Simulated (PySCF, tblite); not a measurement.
# C₄H₃BF₂: geometry, infrared bands, NMR shifts and spin-spin couplings, part 2 of 2

tblite 0.8.0 and PySCF 2.14.0. Atoms count from 0.

### Step 5. Indirect couplings: B3LYP/pcJ-1

The job: settings as JSON, then the geometry in Å.

```
{"job": {"kind": "j", "xc": "B3LYP", "basis": "pcJ-1"}, "charge": 0, "multiplicity": 1}
B      2.723712     0.395053     0.376161
C      1.279875     0.018931     0.317710
C      0.096351    -0.251790     0.268714
C     -1.252001    -0.650170     0.215537
F     -1.486917    -1.977211     0.228384
C     -2.258127     0.227776     0.155019
F     -3.539711    -0.131834     0.102724
H      3.532054    -0.447352     0.398511
H      3.017145     1.525674     0.400419
H     -2.103498     1.295577     0.143057
```

With the program's defaults for keys left out, this is: B3LYP/pcJ-1 indirect spin-spin coupling, non-relativistic, gas phase.

The log of the run:

```text
coarse grid: 9464 points
cycle   1  E = -378.5157080841  dE =  9.443e-01  |g| = 6.928e-01  |ddm| = 3.038e+00
cycle   2  E = -378.2756841864  dE =  2.400e-01  |g| = 1.271e+00  |ddm| = 1.673e+00
cycle   3  E = -378.5936958401  dE = -3.180e-01  |g| = 2.204e-01  |ddm| = 1.128e+00
cycle   4  E = -378.6028358337  dE = -9.140e-03  |g| = 1.174e-01  |ddm| = 2.148e-01
cycle   5  E = -378.6061075379  dE = -3.272e-03  |g| = 2.640e-02  |ddm| = 8.852e-02
cycle   6  E = -378.6062418457  dE = -1.343e-04  |g| = 1.009e-02  |ddm| = 2.595e-02
cycle   7  E = -378.6062638763  dE = -2.203e-05  |g| = 2.306e-03  |ddm| = 1.025e-02
cycle   8  E = -378.6062651549  dE = -1.279e-06  |g| = 7.551e-04  |ddm| = 3.128e-03
final grid: 95368 points
cycle   9  E = -378.6659233337  dE = -1.493e-04  |g| = 6.250e-03  |ddm| = 2.343e-02
cycle  10  E = -378.6659134164  dE =  9.917e-06  |g| = 9.905e-03  |ddm| = 1.328e-02
cycle  11  E = -378.6659296323  dE = -1.622e-05  |g| = 1.161e-03  |ddm| = 8.588e-03
cycle  12  E = -378.6659296205  dE =  1.174e-08  |g| = 1.116e-03  |ddm| = 1.453e-03
cycle  13  E = -378.6659299217  dE = -3.011e-07  |g| = 2.340e-04  |ddm| = 8.374e-04
cycle  14  E = -378.6659299355  dE = -1.379e-08  |g| = 4.294e-05  |ddm| = 2.047e-04
cycle  15  E = -378.6659299359  dE = -4.145e-10  |g| = 1.751e-05  |ddm| = 5.431e-05
converged SCF energy = -378.6659299359

Indirect spin-spin couplings (Hz)
  i      j    bonds     total        FC       PSO       DSO        SD
  0 B    1 C    1     92.636    94.836    -2.519     0.154     0.164
  0 B    2 C    2     18.361    17.930    -0.044    -0.163     0.638
  0 B    3 C    3      1.377     1.388     0.210    -0.063    -0.158
  0 B    4 F    4     -4.639    -3.770     0.119    -0.221    -0.767
  0 B    6 F    5      1.257    -0.697    -0.118    -0.222     2.294
  0 B    7 H    1    141.028   141.465    -1.403     0.335     0.632
  0 B    8 H    1    140.742   141.197    -1.411     0.337     0.619
  1 C    2 C    1    164.953   160.745     4.071     0.137         -
  1 C    3 C    2     14.280    14.379    -0.003    -0.096         -
  1 C    4 F    3      2.717     6.308    -0.141    -0.282    -3.168
  1 C    5 C    3      3.412     3.786    -0.318    -0.056         -
  1 C    6 F    4     10.995     3.439     1.450    -0.293     6.398
  1 C    7 H    2      2.618     3.049    -0.276    -0.155         -
  1 C    8 H    2      1.777     2.196    -0.262    -0.156         -
  1 C    9 H    4     -0.588    -0.545     0.065    -0.107         -
  2 C    3 C    1    120.738   123.865    -3.436     0.309         -
  2 C    4 F    2     29.546    31.774    -4.499    -0.073     2.344
  2 C    5 C    2     17.845    17.504     0.321     0.019         -
  2 C    6 F    3      4.053     3.465     2.707    -0.330    -1.790
  2 C    7 H    3      4.418     4.013     0.721    -0.316         -
  2 C    8 H    3      3.392     2.995     0.700    -0.303         -
  2 C    9 H    3      2.680     2.656    -0.091     0.115         -
  3 C    4 F    1   -319.420  -322.286    -1.298     0.915     3.249
  3 C    5 C    1    111.779   119.791    -8.344     0.333         -
  3 C    6 F    2     14.307    25.012   -26.106    -0.148    15.549
  3 C    8 H    4     -1.040    -1.044     0.139    -0.134         -
  3 C    9 H    2     24.411    25.365    -0.709    -0.245         -
  4 F    5 C    2     19.369    29.690   -24.687    -0.171    14.537
  4 F    6 F    3     -3.685   -14.269   -35.962    -0.244    46.790
  4 F    7 H    5     12.964    12.854     0.460    -0.363     0.012
  4 F    8 H    5     12.000    11.773     0.630    -0.709     0.306
  4 F    9 H    3      7.501    12.981    -3.529    -2.374     0.423
  5 C    6 F    1   -370.756  -337.203   -24.508     0.704    -9.749
  5 C    7 H    5      1.330     1.349     0.122    -0.141         -
  5 C    8 H    5      1.817     1.852     0.021    -0.057         -
  5 C    9 H    1    217.024   216.628    -0.676     1.072         -
  6 F    7 H    6      1.137     1.253     0.680    -0.601    -0.194
  6 F    8 H    6      1.486     1.918     0.159    -0.520    -0.071
  6 F    9 H    2     77.465    76.618     4.698    -1.840    -2.012
  7 H    8 H    2     -5.927    -5.772     2.275    -2.429         -
  7 H    9 H    6      0.297     0.361     0.478    -0.541         -
  8 H    9 H    6      0.344     0.364    -0.062     0.042         -
```

Run time: 53 s. Hardware: 1 thread of Arm Neoverse N1, shared host; peak memory 0.92 GiB.

A choice of the couplings up to four bonds, sorted by the number of bonds, with means over like pairs; isotopes 11B, 13C, 19F, 1H:

| pair | bonds | J (Hz) | Fermi contact (Hz) | dihedral (°) |
| --- | --- | --- | --- | --- |
| C5–F6 | 1 | -370.8 | -337.2 | – |
| C3–F4 | 1 | -319.4 | -322.3 | – |
| C5–H9 | 1 | 217.0 | 216.6 | – |
| C1–C2 | 1 | 165.0 | 160.7 | – |
| B0–H7 | 1 | 140.9 | 141.3 | – |
| C2–C3 | 1 | 120.7 | 123.9 | – |
| C3–C5 | 1 | 111.8 | 119.8 | – |
| B0–C1 | 1 | 92.6 | 94.8 | – |
| F6–H9 | 2 | 77.5 | 76.6 | – |
| C2–F4 | 2 | 29.5 | 31.8 | – |
| C3–H9 | 2 | 24.4 | 25.4 | – |
| F4–C5 | 2 | 19.4 | 29.7 | – |
| B0–C2 | 2 | 18.4 | 17.9 | – |
| C2–C5 | 2 | 17.8 | 17.5 | – |
| C3–F6 | 2 | 14.3 | 25.0 | – |
| C1–C3 | 2 | 14.3 | 14.4 | – |
| H7–H8 | 2 | -5.9 | -5.8 | – |
| F4–H9 | 3 | 7.5 | 13.0 | -180 |
| C2–F6 | 3 | 4.1 | 3.5 | 180 |
| C2–H7 | 3 | 3.9 | 3.5 | – |
| F4–F6 | 3 | -3.7 | -14.3 | 0 |
| C1–C5 | 3 | 3.4 | 3.8 | – |
| C1–F4 | 3 | 2.7 | 6.3 | – |
| C2–H9 | 3 | 2.7 | 2.7 | 0 |
| B0–C3 | 3 | 1.4 | 1.4 | – |
| C1–F6 | 4 | 11.0 | 3.4 | – |
| B0–F4 | 4 | -4.6 | -3.8 | – |

The spin-dipole term was solved for some atoms only; pairs without it lack that part.

Quadrupole couplings from the field gradients of the same density:

| atom | isotope | eQq/h (MHz) | η |
| --- | --- | --- | --- |
| B0 | 11B | 5.298 | 0.15 |

Shifts (PBE0/pcSseg-1, unscaled) and these couplings together give the proton spectrum at 400 MHz below. Couplings to quadrupolar nuclei are left out.

¹H NMR δ 7.28 (dd, J = 77.5, 7.5 Hz, 1H), 6.71 (br, 2H).

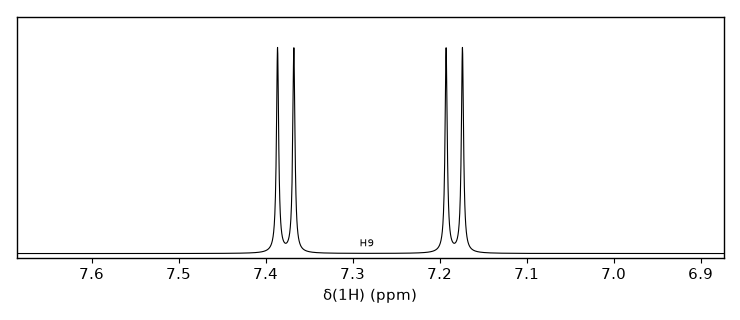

Simulated proton spectrum at 400 MHz, by exact diagonalisation of each spin system; lines 1.2 Hz wide, exchangeable protons uncoupled, protons on B, Al or Ga left out.

### Step 6. Results

The summary covers parts 1 to 2.

| quantity | value |
| --- | --- |
| strongest single infrared mode (GFN2-xTB) | 1116 cm⁻¹, 215 km/mol |
| zero-point energy (GFN2-xTB) | 34.6 kcal/mol |
| ¹³C shifts against TMS (PBE0/pcSseg-1) | 160.4, 142.6, 141.8, 125.0 ppm |
| ¹H shifts against TMS (PBE0/pcSseg-1, means over atoms taken as alike) | 7.28, 6.71 ppm |
| ¹¹B shifts against BF3·OEt2 (PBE0/pcSseg-1) | 62.7 ppm |
| ¹⁹F shifts against CFCl3 (PBE0/pcSseg-1) | -112.7, -135.0 ppm |
| surface potential, least and greatest | -0.62 V and 1.68 V |
| largest coupling of the table (B3LYP/pcJ-1) | ¹J(C,F) C5–F6, -370.8 Hz |

What this shows: Relaxing lowered the energy by 0.137 eV in 40 steps; the close pair that moved most is B0–C1, from 1.545 to 1.493 Å. No mode is imaginary among the 24: a minimum at this level. The strongest single mode, at 1116 cm⁻¹, moves mainly C5 and F6. GFN2-xTB is a fitted tight-binding method: band positions and strengths are rough. Its intensities can rank the bands wrongly. H9 (hydrogen on an alkene CH) lies farthest downfield among hydrogen, at 7.28 ppm; olefinic region. By nearest atom (PBE0/pcSseg-1), the HOMO sits on C1, C3, C5 about 23 % each; F6 9 % and the LUMO on B0 32 %; C2 19 %. Of the pairs tabulated at B3LYP/pcJ-1, C5–F6 couples most strongly (-370.8 Hz; Fermi contact -337.2 Hz). Density functionals describe couplings to fluorine poorly, F–F couplings above all, so those rows are rough.
